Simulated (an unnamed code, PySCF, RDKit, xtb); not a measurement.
# Solving C3H2N+, step by step

Given the formula C3H2N+ (charge +1) and nothing else, which arrangement of the atoms is the most stable in the gas at 298.15 K, and what are its properties?

The funnel: GFN2-xTB relaxations, single points with a density functional, relaxations at B3LYP-D3(BJ)/def2-SVP, harmonic vibrations, and a last energy at a higher level. All values are calculated.

4 further runs of the same task are left out: 4 set aside as unsound or not needed.

## 1. Possible bonding patterns

All bonding patterns within simple valence rules are listed by program: one Lewis structure each, at most two rings and one unusual centre or charged pair. O–O, O–halogen and N–halogen bonds and N–N–N chains are not drawn. That gives 34 candidates.

c030 [C-]1=[N+]2[CH+][C@H]12; c033 C1=C2C=[N+]12; c067 [C+]#C[NH+]=[CH-]; c080 [C]=CC#[NH+] (triplet); c082 C=[C+]C#N; c147 [C+]#[N+][C-]=C; c166 [C-]1=C2[CH+][N@H+]12; c169 [C]=C1C=[NH+]1 (triplet); c189 [C+]#CN=C; c231 C#CC#[NH+]; c246 [CH+]=C1C=N1; c259 [C]=C[N+]#C (triplet); c263 [C]=CC#[NH+]; c342 [C+]#CC=N; c374 C1C2=[N+]=C12; c377 C#C[N+]#C; c413 [C+]1=[NH+][C-]=C1; c467 [C]=[N+]1C=C1; c532 [C]=C[N+]#C; c545 [C]=[NH+]C#C; c599 [C-]#[N+]C=[CH+]; c608 C1=C2[NH+]=C12; c647 [CH+]1C2=N[C@H]12; c654 [C+]1=[N+]=[C-]C1; c682 [C+]#C[C-]=[NH2+]; c686 [CH+]=CC#N; c687 [C]=C1C=[NH+]1; c695 [CH+]=[N+]1[C-]=C1; c712 N=C1[C+]=C1; c776 [C]=[NH+]C#C (triplet); c856 [CH+]=C1[C-]=[NH+]1; c897 [C]=[N+]1C=C1 (triplet); c926 [C+]1=CN=C1; c980 [C+]1=C2N[C@H]12.

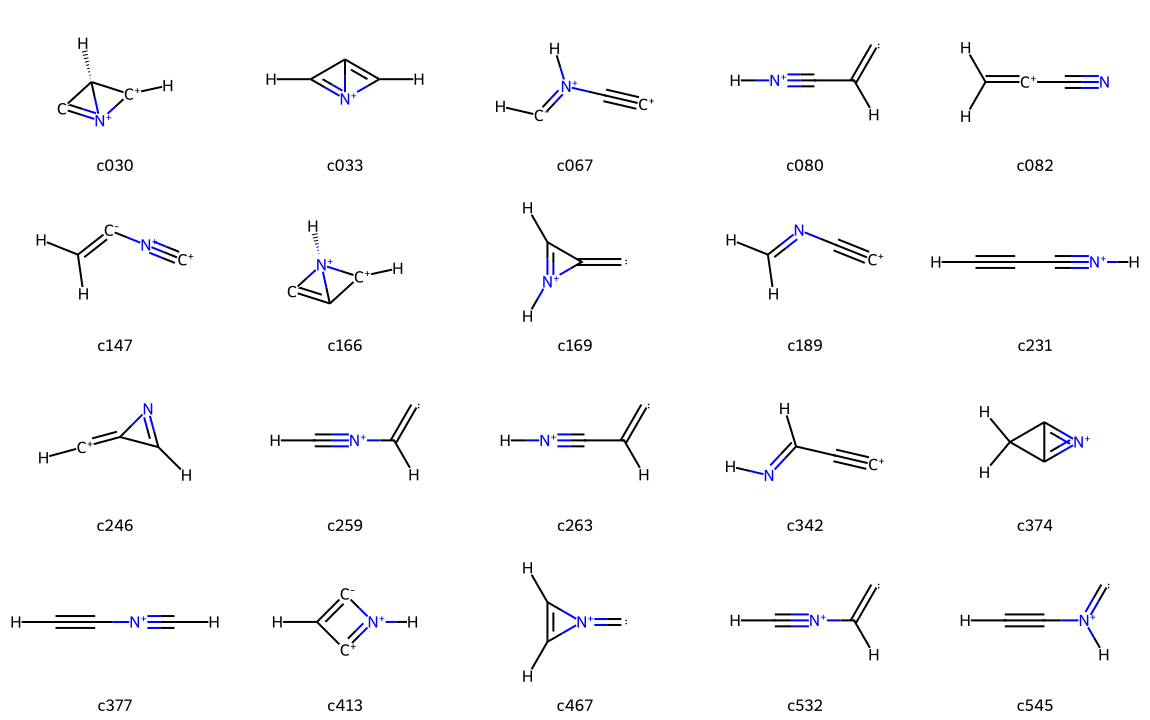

Structural formulas of the candidates (the first 20).

Candidates are built by distance geometry, with a force field where one applies, in up to four conformers (letters a to d). 16 starts with atoms placed at random are added, to find patterns that the rules miss.

## 2. Search with GFN2-xTB

All 50 starts are relaxed the same way. One of them, c504 (atoms placed at random), in full:

The input, start.xyz:

```xyz
6
c504
C      0.033580    -1.235000     0.140550
C      1.372800    -0.444460    -0.482790
C      1.461030     1.288650    -0.611050
N      0.765860     0.272720     1.117220
H      0.454830     1.549750     1.177180
H     -0.379140     0.125130     1.721230
```

Run with:

```sh
xtb start.xyz --gfn 2 --opt --chrg 1
```

The program printed, cut to the lines that bear on the results:

```text
* xtb version 6.7.1
[...]
          :  # basis functions                  18          :
[...]
          :  # electrons                        18          :
[...]
          :  Hamiltonian                  GFN2-xTB          :
[...]
          :  net charge                          1          :
          :  unpaired electrons                  0          :
[...]
   *** convergence criteria satisfied after 17 iterations ***
[...]
   *** GEOMETRY OPTIMIZATION CONVERGED AFTER 29 ITERATIONS ***
[...]
   *** convergence criteria satisfied after 3 iterations ***
[...]
         ::                     SUMMARY                     ::
         :::::::::::::::::::::::::::::::::::::::::::::::::::::
         :: total energy              -9.537229430024 Eh    ::
         :: gradient norm              0.000573810628 Eh/a0 ::
         :: HOMO-LUMO gap              1.576240644426 eV    ::
         ::.................................................::
         :: SCC energy                -9.692224390123 Eh    ::
         :: -> isotropic ES            0.140333403101 Eh    ::
         :: -> anisotropic ES         -0.001858533302 Eh    ::
         :: -> anisotropic XC          0.011763752071 Eh    ::
         :: -> dispersion             -0.002099485519 Eh    ::
         :: repulsion energy           0.154994960099 Eh    ::
         :: add. restraining           0.000000000000 Eh    ::
         :: total charge               1.000000000000 e     ::
         :::::::::::::::::::::::::::::::::::::::::::::::::::::
[...]
         9        2.0000           -0.7091539             -19.2971 (HOMO)
        10                         -0.6512281             -17.7208 (LUMO)
[...]
          | TOTAL ENERGY               -9.537229430024 Eh   |
          | GRADIENT NORM               0.000573810628 Eh/α |
          | HOMO-LUMO GAP               1.576240644426 eV   |
           -------------------------------------------------
[...]
```

## 3. What the search left

50 of the 50 relaxations converged; 19 ended on a minimum already found. 31 distinct structures remain, the lowest 22 here:

```csv
label,start,SMILES after,spin,energy (kcal/mol),note
c231a,drawn,C#CC#[NH+],singlet,0.0,
c377a,drawn and random,C#C[N+]#C,singlet,5.8,
c082a,drawn,C=[C+]C#N,singlet,40.0,
c147a,drawn,[C+]#[N+][C-]=C,singlet,49.3,
c686a,drawn,[CH+]=CC#N,singlet,52.4,
c474,random and drawn,[CH+]=C1C=N1,singlet,54.5,
c151,random and drawn,[C]=CC#[NH+],singlet,67.9,
c682a,drawn and random,[C+]#C[C-]=[NH2+],singlet,73.2,
c856a,drawn and random,[CH+]=C1[C-]=[NH+]1,singlet,73.6,
c502,random and drawn,[C]=C[N+]#C,singlet,75.0,
c599a,drawn,[C-]#[N+]C=[CH+],singlet,75.3,
c467a,drawn,[C]=[N+]1C=C1,singlet,76.1,
c545a,drawn,[C]=[NH+]C#C,singlet,80.4,
c189a,drawn,[C][C][N][CH2] ‡,singlet,81.0,
c033a,drawn,C1=C2C=[N+]12,singlet,84.8,
c608a,drawn,C1=C2[NH+]=C12,singlet,88.9,
c913,random,[C]1[CH]2[N][CH]12 ‡,singlet,91.6,
c342a,drawn,[C+]#CC=N,singlet,94.0,
c647a,drawn,[C-]1=[N+]2[CH+][C@H]12,singlet,94.0,bonds changed
c654a,drawn,C1C2=[N+]=C12,singlet,98.2,
c687a,drawn,[C]=C1C=[NH+]1,singlet,104.7,
c067a,drawn,[C+]#C[NH+]=[CH-],singlet,111.2,
```

‡ marks the bonded skeleton alone, with all bonds drawn single: no Lewis structure was assigned that passes a check against the bond lengths.

GFN2-xTB has no spin polarisation, so it can't rank spin states and is rough for open shells.

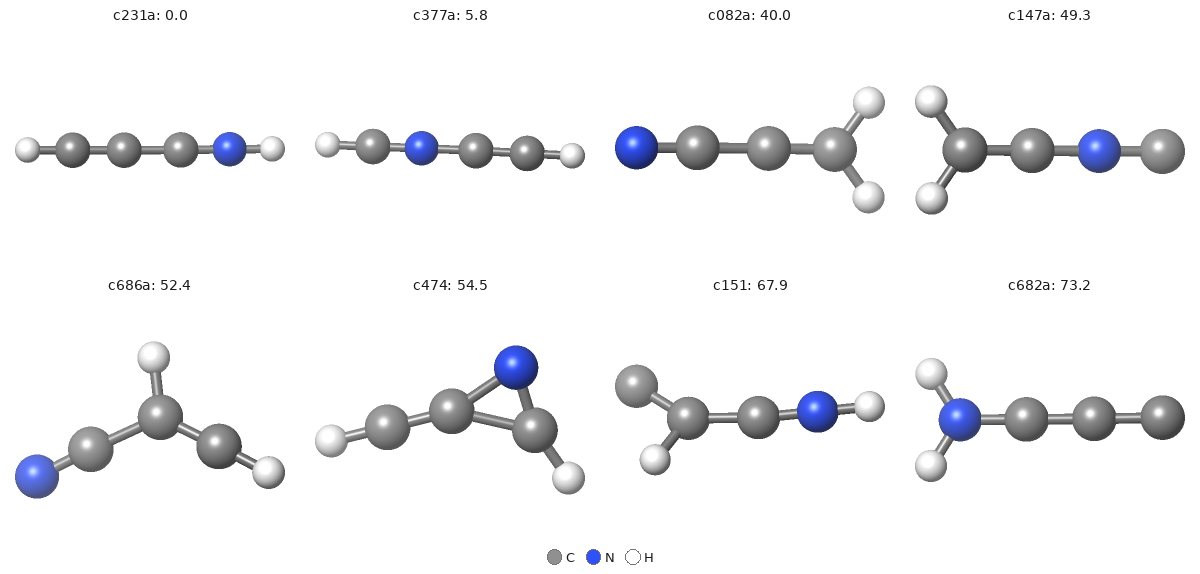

The 8 lowest minima that did not fall apart, with their GFN2-xTB energies in kcal/mol.

## 4. Screening with a density functional

A choice of the minima (the low ones first, few conformers of a pattern, up to a cap) and the lowest that fell apart get a single point at r2SCAN-D4/def2-SVP on the tight-binding geometry, and one at HF/STO-3G for comparison. The lowest singlets are also tried as triplets at the same geometry (label ending in t). The first, c231a:

The input, input.yaml:

```yaml
crystal:
  periodic: [false, false, false]
  atoms:
    - {symbol: C, position_ang: [-1.888040, -2.466645, 2.173409]}
    - {symbol: C, position_ang: [-1.211453, -1.922040, 1.327258]}
    - {symbol: C, position_ang: [-0.467247, -1.311067, 0.398619]}
    - {symbol: "N", position_ang: [0.163427, -0.784238, -0.407324]}
    - {symbol: H, position_ang: [-2.487439, -2.946926, 2.905019]}
    - {symbol: H, position_ang: [0.721337, -0.319139, -1.100261]}
basis:
  gaussian:
    orbitals: def2-SVP
total_charge: 1
hamiltonian:
  xc: {name: r2SCAN}
  dispersion: d4
scf:
  lower_state_search: "off"
```

Run with:

```sh
dft run input.yaml --threads 1 --pin off --max-ram 2610MiB --events-out events.jsonl --progress --plain --runs-dir runs
```

The program printed, cut to the lines that bear on the results:

```text
Warning: RAYON_NUM_THREADS=1 ignored (pool sized by the plan → 1); use --threads N
Functional definition: r2SCAN
  name "r2SCAN"
[...]
762 factors; their error is unknown
[...]
mean field -4616.19765439 eV, -169.6421348277 hartree, gradient 1.6e-6 eV, S^2 0.000000; 0 other end points of the search recorded, 0 dependent functions left out
reference -4616.19766072 eV, -169.6421350605 hartree; 13, 13 occupied and 53, 53 virtual orbitals, 762 factors
Total energy: -4616.21487110 eV, -169.6427675301 hartree
Checks for a lower state left out: stability, starts, cluster_reference, orbital_swaps, neighbouring_geometries, increment
```

Run time: 13 s. Hardware: 1 thread of Intel Xeon Platinum 8259CL at 2.50GHz (Skylake/Cascade Lake), shared host.

Relative energies in kcal/mol, each column from its lowest structure that stays in one piece:

```csv
label,SMILES,spin,GFN2-xTB,HF/STO-3G,r2SCAN-D4/def2-SVP
c231a,C#CC#[NH+],singlet,0.0,0.0,0.0
c377a,C#C[N+]#C,singlet,5.8,19.4,19.2
c082a,C=[C+]C#N,singlet,40.0,27.7,39.8
c147a,[C+]#[N+][C-]=C,singlet,49.3,34.3,49.8
c082at,C=[C+]C#N,triplet,–,–,80.4
c231at,C#CC#[NH+],triplet,–,–,89.9
c377at,C#C[N+]#C,triplet,–,–,101.7
c338,[CH][N].[C][CH] ‡,singlet,151.6,244.5,231.1
```

‡ marks the bonded skeleton alone, with all bonds drawn single: no Lewis structure was assigned that passes a check against the bond lengths.

## 5. Refinement at B3LYP-D3(BJ)/def2-SVP

3 candidates are relaxed at B3LYP-D3(BJ)/def2-SVP (chosen among the lowest in one piece). The first, c231a:

input.yaml: that of step 4 with these lines changed.

```diff
@@ -6,3 +6,3 @@
     - {symbol: C, position_ang: [-0.467247, -1.311067, 0.398619]}
-    - {symbol: "N", position_ang: [0.163427, -0.784238, -0.407324]}
+    - {symbol: N, position_ang: [0.163427, -0.784238, -0.407324]}
     - {symbol: H, position_ang: [-2.487439, -2.946926, 2.905019]}
@@ -14,5 +14,7 @@
 hamiltonian:
-  xc: {name: r2SCAN}
-  dispersion: d4
+  xc: {name: B3LYP}
+  dispersion: d3bj
 scf:
-  lower_state_search: "off"
+  lower_state_search: off
+relax:
+  f_tol: 0.003
```

Run with:

```sh
dft run input.yaml --threads 1 --pin off --max-ram 2610MiB --events-out events.jsonl --progress --plain --runs-dir runs
```

The program printed, cut to the lines that bear on the results:

```text
Warning: RAYON_NUM_THREADS=1 ignored (pool sized by the plan → 1); use --threads N
[...]
Functional definition: B3LYP
  name "B3LYP"
[...]
761 factors; integrals over basis functions are off by at most 1.6e-4 eV
[...]
mean field -4619.12531944 eV, -169.7497245339 hartree, gradient 3.2e-6 eV, S^2 0.000000; 0 other end points of the search recorded, 0 dependent functions left out
[...]
Atom 2 at    -0.467150    -1.302408     0.389610 Å, force    -0.000799     0.001177    -0.000084 eV/Å
Atom 3 at     0.174735    -0.775896    -0.413672 Å, force     0.000445    -0.000868     0.000536 eV/Å
Atom 4 at    -2.500433    -2.966969     2.932451 Å, force     0.000590    -0.000442     0.000089 eV/Å
Atom 5 at     0.740632    -0.311932    -1.121439 Å, force    -0.000060    -0.000112    -0.000195 eV/Å
Dipole moment:     0.130849     0.107467    -0.163710 e Å
Checks for a lower state left out: stability, starts, cluster_reference, orbital_swaps, neighbouring_geometries, increment
```

Wall time 7.5 s (1 thread of Intel Xeon Platinum 8259CL at 2.50GHz (Skylake/Cascade Lake), shared host).

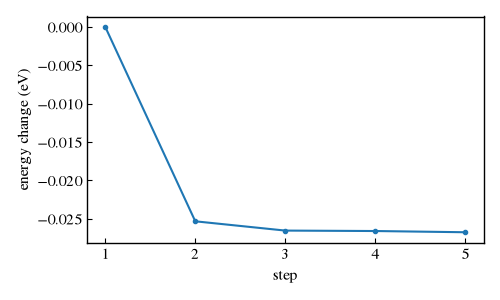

Energy along the run, all evaluated steps.

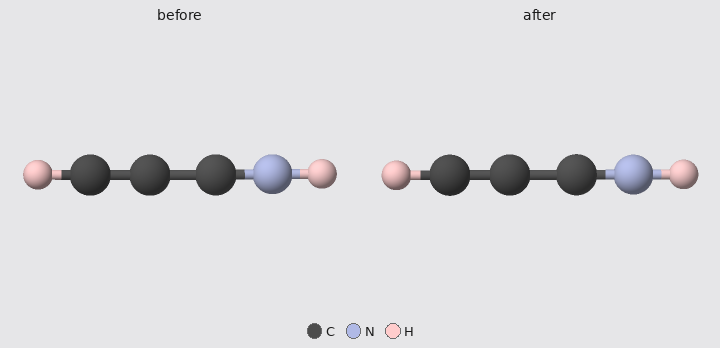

Before and after, at one scale.

After the run. Bond lengths: C1–C2 1.218 Å, C2–C3 1.354 Å, C3–N4 1.155 Å, C1–H5 1.084 Å, N4–H6 1.018 Å. Angles: C1–C2–C3 180.0°, C2–C3–N4 180.0°, C2–C1–H5 180.0°, C3–N4–H6 180.0°.

## 6. After refinement

```csv
label,spin,r2SCAN-D4/def2-SVP (kcal/mol),"B3LYP-D3(BJ)/def2-SVP, relaxed (kcal/mol)",time
c231a,singlet,0.0,0.0,7.5 s
c377a,singlet,19.2,18.1,7.5 s
c082a,singlet,39.8,38.0,11 s
```

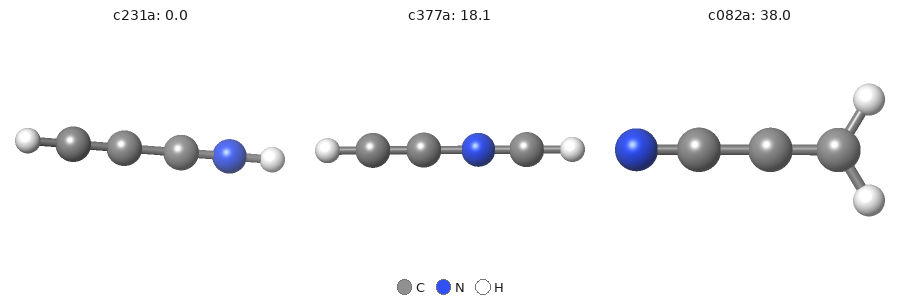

The relaxed structures, with energies at B3LYP-D3(BJ)/def2-SVP in kcal/mol.

## 7. Vibrations and thermal terms

The lowest few in one piece go on as finalists. Harmonic vibrations at B3LYP-D3(BJ)/def2-SVP test each finalist and give the zero-point energy and the thermal terms. The first, c231a:

The input, input.yaml:

```yaml
basis:
  gaussian:
    orbitals: def2-SVP
crystal:
  periodic: [false, false, false]
  atoms:
    - {symbol: C, position_ang: [0.000000, 0.000000, -1.863303]}
    - {symbol: C, position_ang: [0.000000, 0.000000, -0.645021]}
    - {symbol: C, position_ang: [0.000000, 0.000000, 0.709127]}
    - {symbol: "N", position_ang: [0.000000, 0.000000, 1.864330]}
    - {symbol: H, position_ang: [0.000000, 0.000000, -2.947517]}
    - {symbol: H, position_ang: [0.000000, 0.000000, 2.882385]}
total_charge: 1
hamiltonian:
  xc: {name: B3LYP}
  dispersion: d3bj
scf:
  lower_state_search: off
phonons: {}
```

Run with:

```sh
dft run input.yaml --threads 1 --pin off --max-ram 2610MiB --events-out events.jsonl --progress --plain --runs-dir runs
```

The program printed, cut to the lines that bear on the results:

```text
Warning: RAYON_NUM_THREADS=1 ignored (pool sized by the plan → 1); use --threads N
Functional definition: B3LYP
  name "B3LYP"
[...]
761 factors; integrals over basis functions are off by at most 4.9e-4 eV
[...]
mean field -4619.15302680 eV, -169.7507427604 hartree, gradient 3.1e-6 eV, S^2 0.000000; 0 other end points of the search recorded, 0 dependent functions left out
[...]
Atom 4 at     0.000000     0.000000    -2.947517 Å, force    -0.000000    -0.000000     0.000035 eV/Å
Atom 5 at     0.000000     0.000000     2.882385 Å, force    -0.000000    -0.000000     0.000075 eV/Å
Dipole moment:     0.000000    -0.000000     0.235523 e Å
Vibrations: 226.86 226.86 561.78 561.78 595.95 595.95 801.73 801.73 946.83 2172.12 2418.94 3390.26 3658.16 cm⁻¹, zero-point energy 1.051321 eV
Checks for a lower state left out: stability, starts, cluster_reference, orbital_swaps, neighbouring_geometries, increment
```

Wall time 48 s (1 thread of Intel Xeon Platinum 8259CL at 2.50GHz (Skylake/Cascade Lake), shared host).

## 8. Thermal terms of the finalists

At 298.15 K and 1 atm, ideal gas, rigid rotor and harmonic oscillator:

```csv
label,SMILES,spin,point group,lowest mode (cm⁻¹),zero-point (kcal/mol),G − E (kcal/mol)
c231a,C#CC#[NH+],singlet,C∞v,227,24.2,9.5
c377a,C#C[N+]#C,singlet,C∞v,236,24.0,9.3
c082a,C=[C+]C#N,singlet,C2v,195,22.1,6.5
```

## 9. Last filter: a higher level

Each finalist gets a single point at CCSD(T)/def2-TZVPP.

c231a, CCSD(T)/def2-TZVPP:

input.yaml: that of step 7 with these lines changed.

```diff
@@ -1,4 +1 @@
-basis:
-  gaussian:
-    orbitals: def2-SVP
 crystal:
@@ -12,8 +9,5 @@
     - {symbol: H, position_ang: [0.000000, 0.000000, 2.882385]}
+basis:
+  gaussian: {orbitals: def2-TZVPP}
 total_charge: 1
-hamiltonian:
-  xc: {name: B3LYP}
-  dispersion: d3bj
-scf:
-  lower_state_search: off
-phonons: {}
+correlation: {method: ccsd_t, frozen_orbitals: {H: 0, C: 1, "N": 1}}
```

Run with:

```sh
dft run input.yaml --threads 1 --pin off --max-ram 2610MiB --events-out events.jsonl --progress --plain --runs-dir runs
```

The program printed, cut to the lines that bear on the results:

```text
Warning: RAYON_NUM_THREADS=1 ignored (pool sized by the plan → 1); use --threads N
Functional definition: HF
  name "HF"
[...]
939 factors; integrals over basis functions are off by at most 1.3e-3 eV
[...]
mean field -4596.20182872 eV, -168.9073017879 hartree, gradient 2.4e-6 eV, S^2 0.000000; 0 other end points of the search recorded, 0 dependent functions left out; unrestricted orbitals would lower it
4 core orbitals not correlated: weight in the atoms' cores, before any rotation towards them, 1.000 or more for the frozen orbitals, at most 0.000 for the correlated occupied ones
reference -4596.20182872 eV, -168.9073017879 hartree; 9, 9 occupied and 139, 139 virtual orbitals, 939 factors
second order -17.14806062 eV of doubles, -0.00000000 eV of singles
cycle   1  -16.51104402 eV  change    6.4e-1 eV  update   1.2e-1
[...]
cycle  11  -17.24874049 eV  change    8.5e-6 eV  update   3.7e-6
perturbative correction -1.00809480 eV, -0.0370468006 hartree
Total energy: -4614.45866401 eV, -169.5782281099 hartree
```

Wall time 11 s (1 thread of Intel Xeon Platinum 8259CL at 2.50GHz (Skylake/Cascade Lake), shared host); peak memory 0.65 GiB.

## 10. c377a at CCSD(T)/def2-TZVPP

The input, input.yaml:

```yaml
crystal:
  periodic: [false, false, false]
  atoms:
    - {symbol: C, position_ang: [0.000000, 0.000000, -1.847339]}
    - {symbol: C, position_ang: [0.000000, 0.000000, -0.632880]}
    - {symbol: C, position_ang: [0.000000, 0.000000, 1.824476]}
    - {symbol: "N", position_ang: [0.000000, 0.000000, 0.669668]}
    - {symbol: H, position_ang: [0.000000, 0.000000, -2.929488]}
    - {symbol: H, position_ang: [0.000000, 0.000000, 2.915564]}
basis:
  gaussian: {orbitals: def2-TZVPP}
correlation: {method: ccsd_t, frozen_orbitals: {H: 0, C: 1, "N": 1}}
magnetization: {spin_polarized: false}
total_charge: 1
```

Run with:

```sh
dft run input.yaml --threads 1 --pin off --max-ram 2610MiB --events-out events.jsonl --progress --plain --runs-dir runs
```

The program printed, cut to the lines that bear on the results:

```text
Warning: RAYON_NUM_THREADS=1 ignored (pool sized by the plan → 1); use --threads N
Functional definition: HF
  name "HF"
[...]
931 factors; integrals over basis functions are off by at most 1.3e-3 eV
[...]
mean field -4595.32266897 eV, -168.8749932632 hartree, gradient 1.9e-6 eV, S^2 0.000000; 0 other end points of the search recorded, 0 dependent functions left out; unrestricted orbitals would lower it
4 core orbitals not correlated: weight in the atoms' cores, before any rotation towards them, 1.000 or more for the frozen orbitals, at most 0.000 for the correlated occupied ones
reference -4595.32266897 eV, -168.8749932632 hartree; 9, 9 occupied and 139, 139 virtual orbitals, 931 factors
second order -17.17230299 eV of doubles, -0.00000000 eV of singles
cycle   1  -16.53623740 eV  change    6.4e-1 eV  update   1.3e-1
[...]
cycle  11  -17.30385832 eV  change    1.1e-5 eV  update   7.4e-6
perturbative correction -1.00689576 eV, -0.0370027368 hartree
Total energy: -4613.63342305 eV, -169.5479010641 hartree
```

Run time: 11 s. Hardware: 1 thread of Intel Xeon Platinum 8259CL at 2.50GHz (Skylake/Cascade Lake), shared host; peak memory 0.65 GiB.

For c231a, c377a, c082a the log finds that unrestricted Hartree-Fock orbitals lie lower, a sign to watch the closed-shell reference there.

## 11. The ranking

Energies in kcal/mol from c231a; G adds the thermal terms to the CCSD(T)/def2-TZVPP energy. The columns left of the relaxed level are at the tight-binding geometries.

```csv
label,SMILES,spin,GFN2-xTB,HF/STO-3G,r2SCAN-D4/def2-SVP,B3LYP-D3(BJ)/def2-SVP,HF/def2-TZVPP,MP2/def2-TZVPP,CCSD(T)/def2-TZVPP,G,share at equilibrium,T1
c231a,C#CC#[NH+],singlet,0.0,0.0,0.0,0.0,0.0,0.0,0.0,0.0,100.0 %,0.016
c377a,C#C[N+]#C,singlet,5.8,19.4,19.2,18.1,20.3,19.7,19.0,18.8,< 0.1 %,0.016
c082a,C=[C+]C#N,singlet,40.0,27.7,39.8,38.0,34.5,48.2,38.9,35.8,< 0.1 %,0.028
```

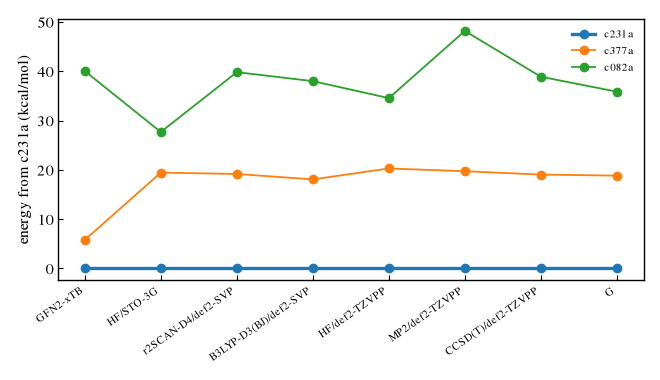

The finalists at each level, measured from c231a.

Lowest found: c231a, `C#CC#[NH+]`, a singlet of point group C∞v. Bond lengths: C1–C2 1.218 Å, C2–C3 1.354 Å, C3–N4 1.155 Å, C1–H5 1.084 Å, N4–H6 1.018 Å. Angles: C1–C2–C3 180.0°, C2–C3–N4 180.0°, C2–C1–H5 180.0°, C3–N4–H6 180.0°.

```xyz
6

C     0.0000    0.0000   -1.8633
C     0.0000    0.0000   -0.6450
C     0.0000    0.0000    0.7091
N     0.0000    0.0000    1.8643
H     0.0000    0.0000   -2.9475
H     0.0000    0.0000    2.8824
```

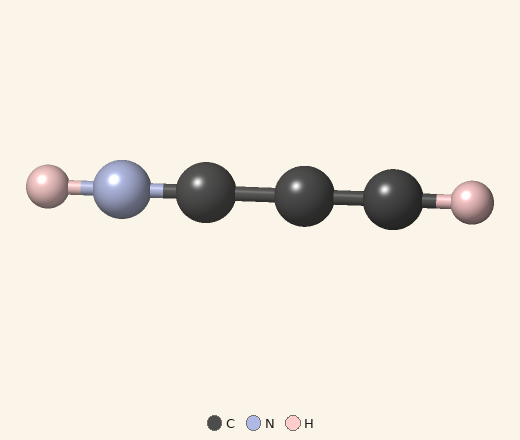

The lowest structure found, seen from a chosen angle (carbon dark grey, nitrogen light blue, hydrogen pink).

(Continued in part 2 of 2.)
